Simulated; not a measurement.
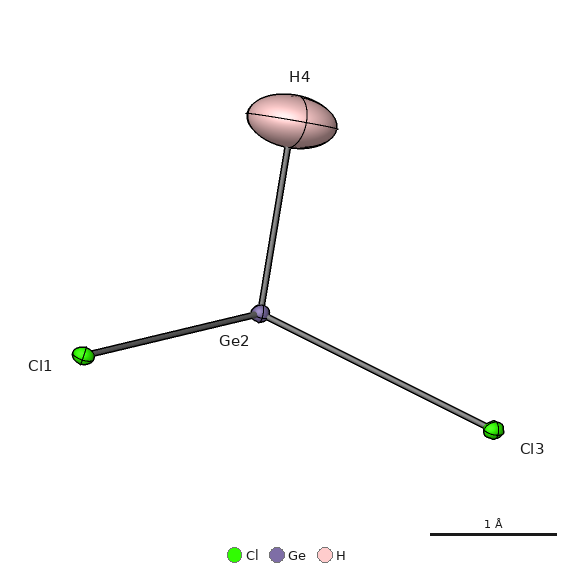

Displacement ellipsoids at the 50 % level, enlarged 1.5 times, from the internal vibrations of the free molecule (harmonic, no overall translation or rotation; no half-axis is drawn under 0.075 Å). State: neutral, doublet. Vibrations computed with UKS PBE0-D4/def2-TZVP. Temperature: 0 K (zero-point motion alone).

List U_eq and the three principal root-mean-square amplitudes for each kind of atom.

```csv
atom,U_eq (Å²),rms amplitudes (Å)
"Cl1, Cl3",0.00069,"0.003, 0.025, 0.038"
Ge2,0.00025,"0.004, 0.015, 0.023"
H4,0.0203,"0.091, 0.159, 0.165"
```

The PBE0-D4/def2-TZVP vibrational analysis behind this (4 atoms in its input) took 71 s on 2 threads (processor not recorded). The program was a development build.
